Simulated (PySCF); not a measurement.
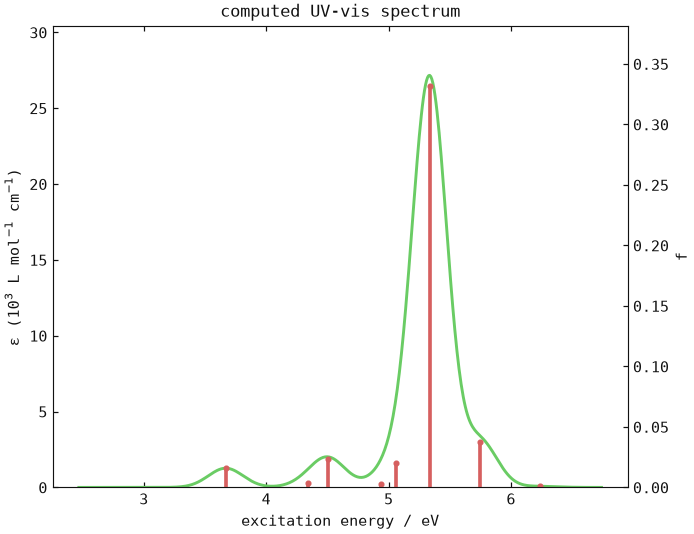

Computed absorption of C₆H₉BSi, SMILES C#C[Si@@H](BC=C)C=C. Vertical TDDFT excitations, PBE0/def2-SVPD with PySCF, at a GFN2-xTB geometry (no frequency check), gas phase. Only the first 8 singlet excitations are included; each is broadened by a Gaussian of 1/e half-width 0.20 eV. Sticks give oscillator strengths (right axis).

Does any vertical transition fall in the visible?

Answer. No singlet lies below 3.1 eV (beyond 400 nm), so at this level no vertical transition falls in the visible.

List the transitions behind the spectrum.

Answer.
| state | E (eV) | λ (nm) | f | main character |
| --- | --- | --- | --- | --- |
| S1 | 3.67 | 338 | 0.016 | HOMO → LUMO (92 %) |
| S2 | 4.34 | 286 | 0.004 | HOMO−1 → LUMO (95 %) |
| S3 | 4.51 | 275 | 0.023 | HOMO−2 → LUMO (98 %) |
| S4 | 4.94 | 251 | 0.003 | HOMO−5 → LUMO (82 %) |
| S5 | 5.06 | 245 | 0.020 | HOMO−4 → LUMO (66 %) |
| S6 | 5.34 | 232 | 0.332 | HOMO−3 → LUMO (74 %) |
| S7 | 5.75 | 216 | 0.037 | HOMO−6 → LUMO (74 %) |
| S8 | 6.24 | 199 | 0.001 | HOMO → LUMO+2 (26 %) |

Known limits of this run: the tight-binding geometry is rougher than a DFT one and adds to the error; one conformer of a flexible molecule; core orbitals are frozen in the response.

The TDDFT PBE0/def2-SVPD run behind this (17 atoms in its input) took 40 s (wall time) on one thread of Arm Neoverse V2, with a peak memory of 0.93 GiB. The host was shared with other jobs, which can slow a run.
